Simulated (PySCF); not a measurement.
# C₃H₁₃FSSi₃: what the fields show

The calculation's input:

```
{"job": {"kind": "nmr", "xc": "PBE0", "basis": "pcSseg-1"}, "charge": 0, "multiplicity": 1}
C     -3.585896     0.847999     0.407519
C     -2.281755     0.077951     0.541727
F     -1.291689     0.973983     0.946884
C     -1.834306    -0.590805    -0.744173
Si    -0.151292    -1.485349    -0.563564
Si     1.447714     0.062051     0.059132
S      3.340482    -0.902212    -0.392020
Si     4.801403     0.472882     0.336515
H     -3.500388     1.586944    -0.386002
H     -3.816961     1.360032     1.338616
H     -4.393636     0.162179     0.170196
H     -2.350710    -0.656194     1.354665
H     -2.608950    -1.296080    -1.040040
H     -1.778315     0.167625    -1.526494
H      0.071838    -2.158886    -1.849998
H     -0.368624    -2.549892     0.431631
H      1.531847     0.409293     1.477675
H      1.468916     1.323911    -0.686417
H      6.060048    -0.190652     0.049971
H      4.578126     0.668749     1.763931
H      4.653228     1.733415    -0.380821
```

Run with:

```sh
OMP_NUM_THREADS=1 python probes_run.py task.json out
```

Geometry: GFN2-xTB.

Theory: PBE0/pcSseg-1, SCF density, gas phase, non-relativistic (PySCF 2.14.0).

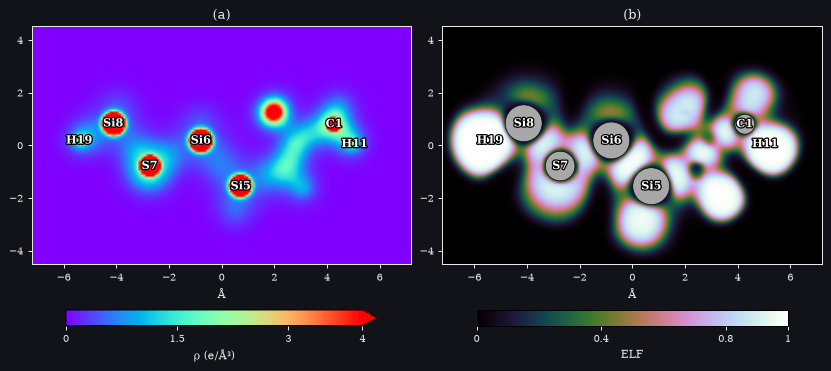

Figure 1. (a) total electron density; (b) ELF on the plane of atoms Si6, S7 and Si8. Grey discs cover the atomic cores in the ELF map.

Interpret the plot.

The section cuts through C, Si, S and H sites. Si–S (2.13 Å): the density is about 0.83 e/Å³ at the midpoint; the ELF peaks at about 0.90 between the atoms (localised, covalent bonding). Si–Si (2.31 Å): the density is about 0.68 e/Å³ at the midpoint; the ELF peaks at about 1 between the atoms, as expected for localised, covalent bonding. C–H (1.09 Å): ρ is about 2 e/Å³ halfway; the ELF climbs to about 1 towards the hydrogen, as it does in any bond to H; an ordinary covalent bond to hydrogen. Si–H (1.45 Å): ρ is about 0.83 e/Å³ halfway; the ELF climbs to about 1 towards the hydrogen. The ELF also peaks beside S7 and F3, away from the bonds: lone-pair regions.

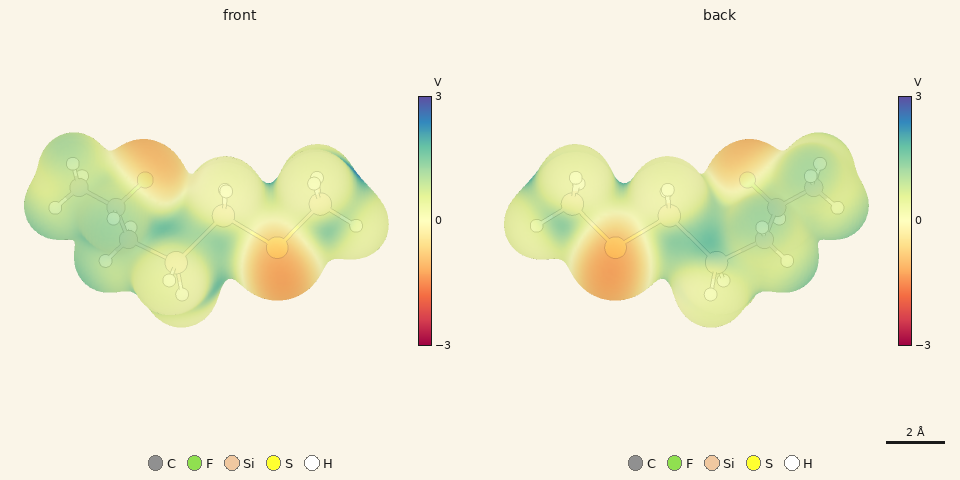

Figure 2. The electrostatic potential painted on the density surface at 0.004 e/bohr³, seen from the front and from behind; red is negative and blue positive.

Where is the surface potential most negative and most positive?

The most negative region (about −1.2 V) lies over S7, the most positive (about +2.1 V) over Si8.

How polar is the molecule by this calculation?

Its dipole moment is 2.83 D.

Timing: the PBE0/pcSseg-1 NMR shielding run behind this (21 atoms in its input) needed 59 s of wall time on one thread of Arm Neoverse V2, with a peak memory of 1.1 GiB. The host was shared with other jobs, which can slow a run.
